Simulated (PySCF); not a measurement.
# CH9BN2Si: a tour of settings

Which settings matter for CH9BN2Si (`BN[Si@H](C)N`), and how do bad ones show?

Programs: PySCF 2.14.0, with density-fitted response routines of our own. Each step states its level of theory. These are calculated values for one molecule in the gas phase, unless marked as measured. Atoms count from 0, in the outputs and in this text.

## Step 1: Starting geometry

14 atoms, charge 0, multiplicity 1; geometry from: GFN2-xTB, altered.

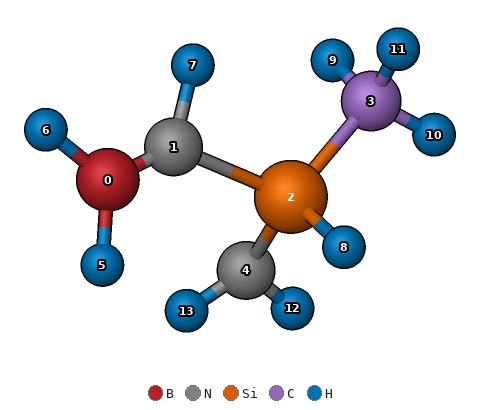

As it starts; boron red, nitrogen grey, silicon orange, carbon purple, hydrogen blue, atoms numbered; sticks join atoms by distance.

## Step 2: Spin-spin couplings: r2SCAN/pcSseg-1

Job settings and geometry (Å):

```
{"job": {"kind": "j", "xc": "r2SCAN", "basis": "pcSseg-1", "grid": 0, "scf": {"max_cycle": 54}}, "charge": 0, "multiplicity": 1}
B      1.947244    -1.079383    -0.928049
N      0.973134    -1.017632    -0.396440
Si    -0.040983     0.392013     0.458756
C     -1.773913    -0.112061     1.033320
N     -0.223021     1.553525    -0.801638
H      2.584948    -0.101715    -1.038046
H      2.319779    -2.103820    -1.362190
H      0.206119    -1.860221    -0.177849
H      0.779996     0.815017     1.610424
H     -2.381935    -0.475194     0.210393
H     -2.290281     0.734325     1.472893
H     -1.732567    -0.891382     1.787659
H     -0.691409     2.425166    -0.614566
H      0.565738     1.705453    -1.409733
```

With the program's defaults for keys left out, this is: r2SCAN/pcSseg-1.

Started as:

```
OMP_NUM_THREADS=1 python probes_run.py task.json out
```

The driver reads the jobs from task.json and runs them one after another.

Standard output:

```text
NotImplementedError: meta-GGA kernel
```

Wall time 7.8 s (1 thread of AMD EPYC 7B13, shared host).

Why it failed: This response code has no terms for the kinetic-energy density, so it refuses meta-GGA functionals here. Besides, a bond was squeezed in this input. The remedy is to take a GGA or a hybrid, or another code, and undo the other change.

## Step 3: Indirect couplings: PBE/def2-TZVP

The job, as its differences from that of step 2:

```diff
@@ -1,4 +1,4 @@
-{"job": {"kind": "j", "xc": "r2SCAN", "basis": "pcSseg-1", "grid": 0, "scf": {"max_cycle": 54}}, "charge": 0, "multiplicity": 1}
+{"job": {"kind": "j", "xc": "PBE", "basis": "def2-TZVP", "scf": {"conv": 1e-07, "guess": "huckel"}}, "charge": 0, "multiplicity": 1}
 B      1.947244    -1.079383    -0.928049
-N      0.973134    -1.017632    -0.396440
+N      0.729606    -1.002194    -0.263538
 Si    -0.040983     0.392013     0.458756
```

With the program's defaults for keys left out, this is: PBE/def2-TZVP indirect spin-spin coupling, non-relativistic, gas phase.

Standard output:

```text
final grid: 104680 points
cycle   1  E = -465.6675843552  dE = -2.585e-01  |g| = 2.460e+00  |ddm| = 3.387e+00
cycle   2  E = -464.1965445419  dE =  1.471e+00  |g| = 2.962e+00  |ddm| = 6.827e+00
cycle   3  E = -467.0089679750  dE = -2.812e+00  |g| = 7.534e-01  |ddm| = 6.274e+00
cycle   4  E = -467.0973012520  dE = -8.833e-02  |g| = 4.438e-01  |ddm| = 9.074e-01
cycle   5  E = -467.1422689469  dE = -4.497e-02  |g| = 1.197e-01  |ddm| = 4.120e-01
cycle   6  E = -467.1455621688  dE = -3.293e-03  |g| = 4.006e-02  |ddm| = 1.209e-01
cycle   7  E = -467.1459624960  dE = -4.003e-04  |g| = 1.095e-02  |ddm| = 3.333e-02
cycle   8  E = -467.1459858103  dE = -2.331e-05  |g| = 5.469e-03  |ddm| = 1.052e-02
cycle   9  E = -467.1459920732  dE = -6.263e-06  |g| = 9.285e-04  |ddm| = 3.769e-03
cycle  10  E = -467.1459922904  dE = -2.172e-07  |g| = 2.430e-04  |ddm| = 1.015e-03
cycle  11  E = -467.1459923056  dE = -1.529e-08  |g| = 5.828e-05  |ddm| = 2.557e-04
converged SCF energy = -467.1459923056

Indirect spin-spin couplings (Hz)
  i      j    bonds     total        FC       PSO       DSO        SD
  0 B    1 N    1    -20.955   -23.668     3.101    -0.078    -0.309
  0 B    2 Si   2     -1.744    -1.536    -0.225     0.053    -0.036
  0 B    3 C    3      2.121     2.097     0.102    -0.104     0.026
  0 B    4 N    3     -0.101    -0.127     0.008     0.008     0.009
  0 B    5 H    1    115.534   115.597    -1.165     0.730     0.372
  0 B    6 H    1    124.507   124.573    -1.138     0.658     0.413
  0 B    7 H    2     -5.118    -3.534    -0.716    -0.826    -0.042
  0 B    8 H    3      0.162     0.284     0.077    -0.190    -0.010
  0 B    9 H    4     -0.215    -0.141     0.235    -0.307    -0.001
  0 B   10 H    4      0.831     0.961     0.324    -0.456     0.002
  0 B   11 H    4     -0.212    -0.132     0.245    -0.329     0.003
  0 B   12 H    4     -0.155     0.010     0.356    -0.505    -0.016
  1 N    2 Si   1     10.938    12.131    -1.829     0.046     0.590
  1 N    3 C    2     -0.859    -0.956     0.104     0.006    -0.012
  1 N    4 N    2      1.849     1.875    -0.031    -0.003     0.008
  1 N    5 H    2     -4.942    -5.511     0.553     0.054    -0.038
  1 N    6 H    2     -1.066    -1.600     0.495     0.084    -0.045
  1 N    7 H    1    -63.328   -59.898    -2.847    -0.401    -0.183
  1 N    8 H    2     -6.669    -6.794     0.041     0.074     0.010
  1 N    9 H    3     -0.151    -0.173     0.013    -0.001     0.010
  1 N   10 H    3     -2.819    -2.901    -0.083     0.170    -0.006
  1 N   11 H    3      0.037     0.033    -0.006     0.005     0.005
  1 N   12 H    3     -3.100    -3.186    -0.132     0.230    -0.012
  1 N   13 H    3     -0.097    -0.145     0.049    -0.014     0.014
  2 Si   3 C    1    -44.100   -44.955     2.168    -0.092    -1.221
  2 Si   4 N    1     10.335    12.609    -2.615     0.038     0.303
  2 Si   5 H    3     -5.211    -5.209    -0.002    -0.017     0.018
  2 Si   6 H    3     -9.647    -9.606    -0.240     0.250    -0.051
  2 Si   7 H    2     -2.911    -3.485     0.375     0.229    -0.030
  2 Si   8 H    1   -176.405  -176.800     1.166    -0.385    -0.386
  2 Si   9 H    2      6.670     6.455     0.249     0.082    -0.117
  2 Si  10 H    2      3.991     3.900     0.227     0.073    -0.209
  2 Si  11 H    2      3.497     3.323     0.268     0.080    -0.174
  2 Si  12 H    2     -3.766    -4.542     0.526     0.327    -0.077
  2 Si  13 H    2      0.717    -0.052     0.507     0.296    -0.033
  3 C    4 N    2     -5.139    -5.244     0.098     0.009    -0.003
  3 C    5 H    4     -0.153    -0.051     0.182    -0.284         -
  3 C    6 H    4      0.270     0.325     0.157    -0.212         -
  3 C    7 H    3      1.476     1.464    -0.144     0.156         -
  3 C    8 H    2     16.148    16.377    -0.000    -0.229         -
  3 C    9 H    1    113.841   111.329     1.836     0.676         -
  3 C   10 H    1    108.862   106.223     1.972     0.667         -
  3 C   11 H    1    108.426   105.794     1.967     0.665         -
  3 C   12 H    3     -0.463    -0.430     0.057    -0.089         -
  3 C   13 H    3      4.996     5.187     0.335    -0.525         -
  4 N    6 H    4      0.245     0.221    -0.067     0.084     0.007
  4 N    7 H    3     -0.539    -0.604    -0.110     0.176    -0.001
  4 N    8 H    2     -2.476    -2.621    -0.014     0.158     0.000
  4 N    9 H    3     -0.259    -0.272     0.021     0.000    -0.008
  4 N   10 H    3      0.355     0.353    -0.030     0.020     0.012
  4 N   11 H    3     -4.233    -4.341    -0.073     0.184    -0.003
  4 N   12 H    1    -65.182   -61.336    -3.248    -0.317    -0.282
  4 N   13 H    1    -65.199   -61.490    -3.118    -0.326    -0.266
  5 H    6 H    2      7.100     7.660     1.443    -2.004         -
  5 H    7 H    3     12.709    13.677     2.085    -3.053         -
  5 H    8 H    4     -0.302    -0.349    -0.147     0.195         -
  5 H    9 H    5     -0.223     0.040     0.675    -0.938         -
  5 H   10 H    5     -0.388    -0.062     0.747    -1.073         -
  5 H   11 H    5     -0.305    -0.025     0.702    -0.983         -
  5 H   12 H    5     -0.274    -0.063     0.878    -1.089         -
  5 H   13 H    5      0.354    -0.071    -1.431     1.856         -
  6 H    7 H    3      9.263     9.453     0.072    -0.262         -
  6 H    8 H    4     -0.725    -0.435     0.728    -1.018         -
  6 H    9 H    5     -0.169    -0.037     0.446    -0.578         -
  6 H   11 H    5     -0.180    -0.040     0.469    -0.609         -
  6 H   12 H    5     -0.416    -0.088     1.039    -1.367         -
  6 H   13 H    5     -0.160    -0.043     0.264    -0.381         -
  7 H    8 H    3      0.924     1.581     1.390    -2.046         -
  7 H    9 H    4      0.174    -0.062    -0.674     0.910         -
  7 H   10 H    4     -0.216     0.132     1.004    -1.353         -
  7 H   11 H    4      0.197    -0.066    -0.769     1.032         -
  7 H   13 H    4     -0.450    -0.024     1.351    -1.777         -
  8 H    9 H    3      4.896     5.758     1.501    -2.362         -
  8 H   10 H    3     -0.540    -0.357     0.311    -0.495         -
  8 H   11 H    3     -0.674    -0.541     0.234    -0.367         -
  8 H   12 H    3     -1.460    -1.086     0.788    -1.162         -
  8 H   13 H    3     -1.568    -1.105     0.902    -1.364         -
  9 H   10 H    2    -12.160   -12.258     2.538    -2.440         -
  9 H   11 H    2    -11.269   -11.351     2.556    -2.474         -
  9 H   13 H    4     -0.622    -0.248     1.118    -1.492         -
 10 H   11 H    2    -12.675   -12.788     2.573    -2.460         -
 10 H   12 H    4      0.233     0.092    -0.452     0.593         -
 10 H   13 H    4     -0.624    -0.169     1.379    -1.834         -
 11 H   12 H    4     -0.572    -0.140     1.136    -1.568         -
 11 H   13 H    4      1.850     2.435     1.454    -2.039         -
 12 H   13 H    2     -7.847    -8.592     5.375    -4.630         -
```

Wall time 32 s (1 thread of AMD EPYC 7B13, shared host); peak memory 0.62 GiB.

The basis is not made for couplings: without tight functions at the nuclei these values are rough.

Couplings of 1 Hz or more over one to four bonds, nine at most for each number, with means over like pairs (isotopes 11B, 13C, 1H, 15N, 29Si):

| pair | bonds | J (Hz) | Fermi contact (Hz) | dihedral (°) |
| --- | --- | --- | --- | --- |
| Si2–H8 | 1 | -176.4 | -176.8 | – |
| B0–H5 | 1 | 120.0 | 120.1 | – |
| C3–H9 | 1 | 110.4 | 107.8 | – |
| N4–H12 | 1 | -65.2 | -61.4 | – |
| N1–H7 | 1 | -63.3 | -59.9 | – |
| Si2–C3 | 1 | -44.1 | -45.0 | – |
| B0–N1 | 1 | -21.0 | -23.7 | – |
| N1–Si2 | 1 | 10.9 | 12.1 | – |
| Si2–N4 | 1 | 10.3 | 12.6 | – |
| C3–H8 | 2 | 16.1 | 16.4 | – |
| H9–H10 | 2 | -12.0 | -12.1 | – |
| H12–H13 | 2 | -7.8 | -8.6 | – |
| H5–H6 | 2 | 7.1 | 7.7 | – |
| N1–H8 | 2 | -6.7 | -6.8 | – |
| C3–N4 | 2 | -5.1 | -5.2 | – |
| B0–H7 | 2 | -5.1 | -3.5 | – |
| Si2–H9 | 2 | 4.7 | 4.6 | – |
| N1–H5 | 2 | -3.0 | -3.6 | – |
| H5–H7 | 3 | 11.0 | 11.6 | – |
| Si2–H5 | 3 | -7.4 | -7.4 | – |
| C3–H12 | 3 | 2.3 | 2.4 | – |
| B0–C3 | 3 | 2.1 | 2.1 | 174 |
| N1–H12 | 3 | -1.6 | -1.7 | – |
| H8–H12 | 3 | -1.5 | -1.1 | -63 |
| C3–H7 | 3 | 1.5 | 1.5 | -6 |
| N4–H9 | 3 | -1.4 | -1.4 | – |
| H8–H9 | 3 | 1.2 | 1.6 | – |

Means hide unlike values in this fixed geometry: Si2–H5 from -9.6 to -5.2 Hz; C3–H12 from -0.5 to 5.0 Hz; N4–H9 from -4.2 to 0.4 Hz. They hold only if the pairs exchange fast.

The spin-dipole term was solved for some atoms only; pairs without it lack that part.

Quadrupole couplings from the field gradients of the same density:

```
atom  isotope  eQq/h (MHz)     η
  B0      11B        4.198  0.12
  N4      14N       -3.917  0.38
  N1      14N        1.668  0.33
```

(Part 1 of 2 ends here.)
